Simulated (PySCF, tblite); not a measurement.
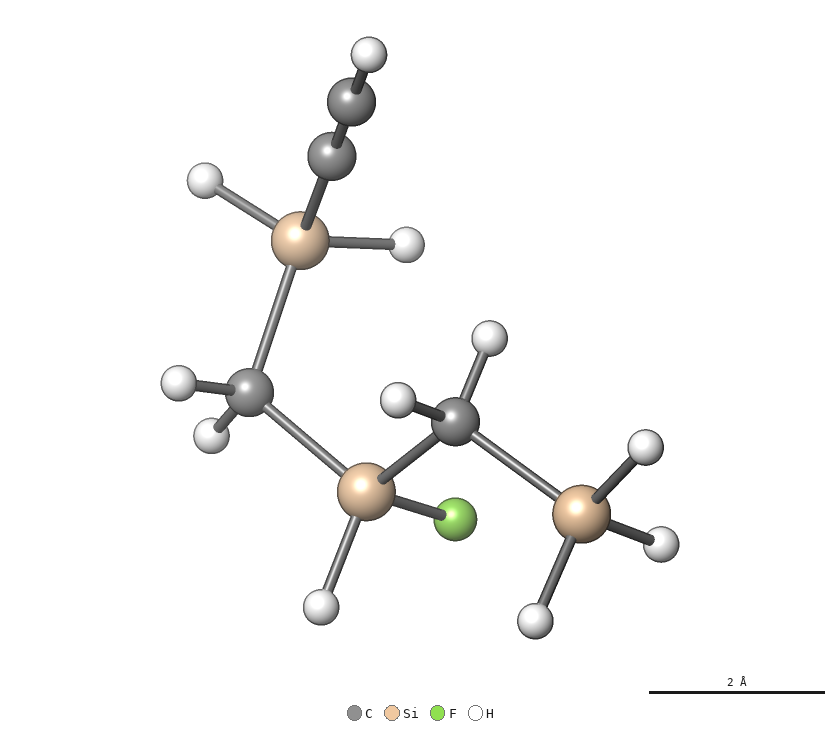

The picture shows a molecular structure as a ball-and-stick model. Every bond is drawn as one stick, whatever its order.

The geometry was computed by an optimisation with GFN2-xTB. A GFN2-xTB frequency run at this geometry shows a minimum.

Description:

Formula C₄H₁₁FSi₃. Its SMILES string is `C#C[SiH2]C[Si@@H](F)C[SiH3]`. It has no ring. Among its groups: alkyne, Si–H bond. The point group is C1. Coordination: 2 C linear; 3 Si tetrahedral; 2 C tetrahedral.

The parts below concern this one geometry. Atoms keep their numbers from picture to picture.

**Shape**

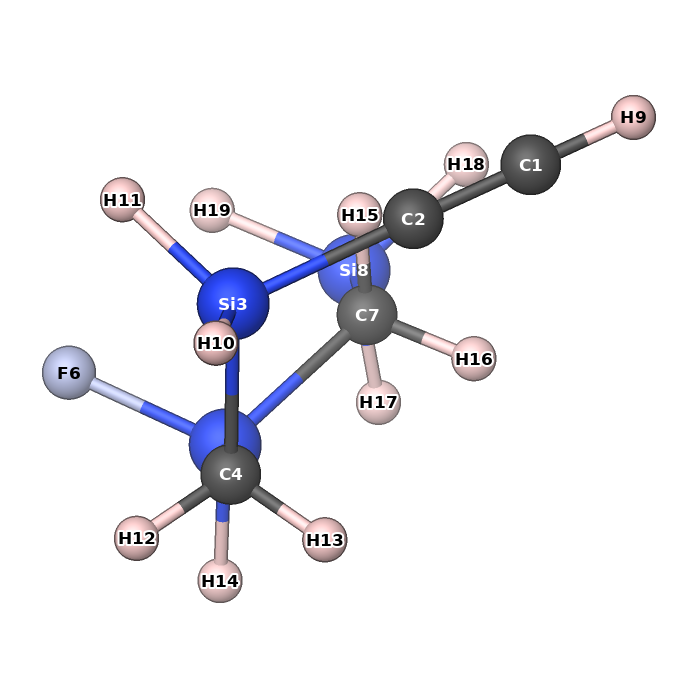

Si5 lies behind C4. The molecule seen nearly along the C4–Si5 bond, C4 in front. Atoms fade into the background with distance from the viewer. A GFN2-xTB frequency run at this geometry shows a minimum.

What is the torsion angle Si3–C4–Si5–F6? The sign is positive where the front bond must turn clockwise to cover the back bond.

Answer. −67°, synclinal (gauche). The bonds about C4–Si5 are staggered.

**Electronic properties**

A GFN2-xTB frequency run at this geometry shows a minimum. Level of theory: PBE0/pcSseg-1, gas phase (PySCF 2.14.0).

Computed properties:

- dipole moment: 2.21 D
- HOMO energy (Kohn–Sham orbital): −8.21 eV
- LUMO energy (Kohn–Sham orbital): −0.11 eV
- HOMO–LUMO gap: 8.11 eV

**Charges**

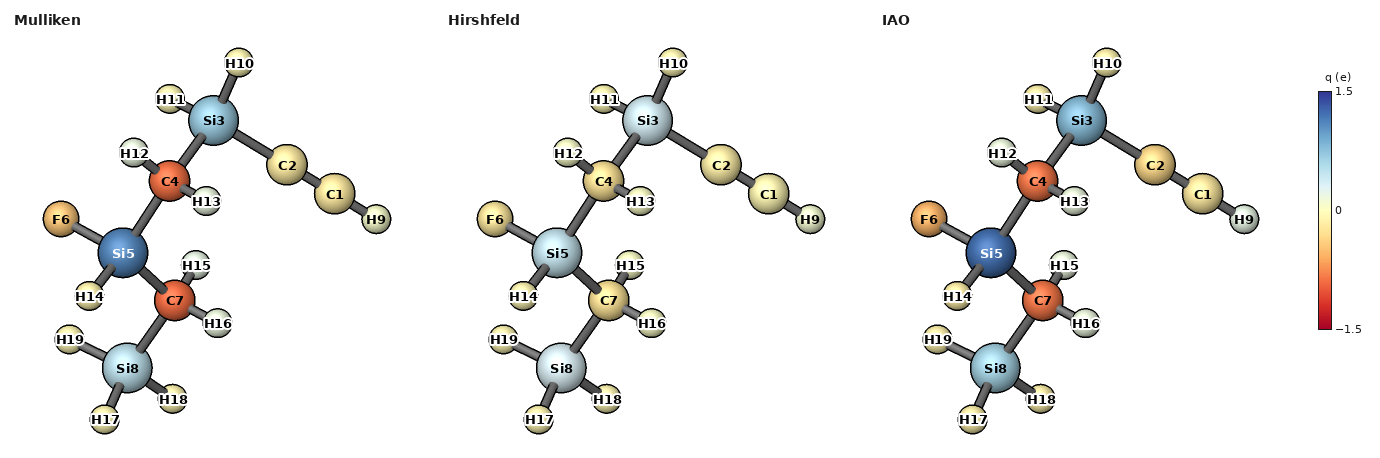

Atomic charges of one calculation by 3 schemes, on one colour scale. A GFN2-xTB frequency run at this geometry shows a minimum. Level of theory: PBE0/pcSseg-1 (PySCF 2.14.0).

On which atom do the schemes disagree most?

Answer. On Si5 (from 0.44 to 1.21 e).

List the charges (e), one line for each set of equivalent atoms.

| atom | Mulliken | Hirshfeld | IAO |
| --- | --- | --- | --- |
| C1 | −0.20 | −0.08 | −0.19 |
| C2 | −0.18 | −0.15 | −0.33 |
| Si3 | 0.67 | 0.37 | 0.78 |
| C4 | −0.88 | −0.25 | −0.85 |
| Si5 | 1.09 | 0.44 | 1.21 |
| F6 | −0.44 | −0.21 | −0.55 |
| C7 | −0.90 | −0.25 | −0.85 |
| Si8 | 0.49 | 0.31 | 0.61 |
| H9 | 0.06 | 0.10 | 0.20 |
| H10 | −0.07 | −0.07 | −0.11 |
| H11 | −0.05 | −0.07 | −0.11 |
| H12 | 0.18 | 0.05 | 0.17 |
| H13 | 0.18 | 0.05 | 0.17 |
| H14 | −0.11 | −0.08 | −0.15 |
| H15 | 0.20 | 0.04 | 0.17 |
| H16 | 0.17 | 0.04 | 0.17 |
| H17 | −0.08 | −0.08 | −0.12 |
| H18 | −0.08 | −0.08 | −0.12 |
| H19 | −0.06 | −0.07 | −0.11 |

**NMR shielding**

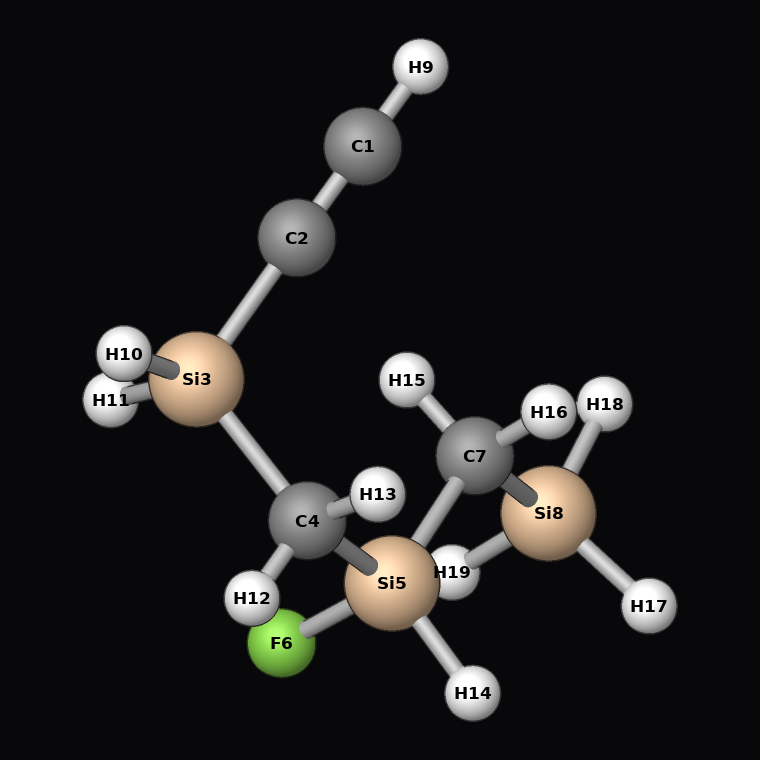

A GFN2-xTB frequency run at this geometry shows a minimum. Method: GIAO PBE0/pcSseg-1 NMR shielding, non-relativistic, gas phase (PySCF 2.14.0). Principal shieldings σ11 ≤ σ22 ≤ σ33, span Ω = σ33 − σ11, skew κ = 3(σiso − σ22)/Ω.

Which C atom has the most anisotropic shielding?

Answer. C2, with a span of 289 ppm.

Give the shielding tensors of the C atoms.

```tsv
atom	σ11	σ22	σ33	σiso	Ω	κ
C1	−2.3	1.0	244.1	81.0	246.5	0.97
C2	−2.2	7.3	287.3	97.5	289.5	0.93
C4	176.6	187.8	193.7	186.1	17.1	−0.30
C7	179.7	190.6	198.1	189.5	18.4	−0.18
```

Shieldings and span in ppm.

**Bond orders**

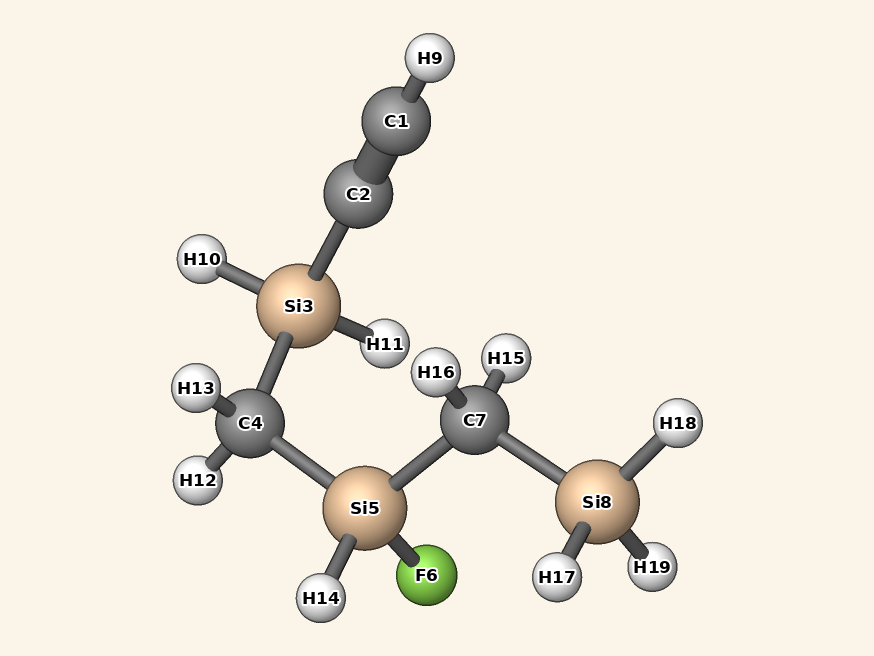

The thickness of each stick grows with its Mayer bond order. A GFN2-xTB frequency run at this geometry shows a minimum. Computed with PBE0/pcSseg-1 (PySCF 2.14.0).

Which bond between heavy atoms has the highest Mayer bond order?

Answer. C1–C2, 2.55, at a length of 1.202 Å.

List the Mayer bond orders of C1–C2, C2–Si3, Si3–C4, C4–Si5, Si5–F6, Si5–C7, C7–Si8 (bonds between heavy atoms, one of each equivalent set).

| bond | Mayer order | length (Å) |
| --- | --- | --- |
| C1–C2 | 2.55 | 1.202 |
| C2–Si3 | 0.91 | 1.854 |
| Si3–C4 | 0.92 | 1.906 |
| C4–Si5 | 0.91 | 1.894 |
| Si5–F6 | 0.91 | 1.622 |
| Si5–C7 | 0.92 | 1.889 |
| C7–Si8 | 0.91 | 1.899 |

Mulliken values depend strongly on the basis set and can even reverse the polarity of a bond. The geometry is semi-empirical. Around Si such bond lengths and angles can be off by a tenth of an ångström or more and by several degrees, and values that hang on the shape move with them.

Wall-clock with 19 atoms in the input: PBE0/pcSseg-1 NMR shielding in PySCF, 2 min, on one thread of Intel Xeon at 2.5 GHz. Time covers all that its run computed. The hosts were shared with other jobs.
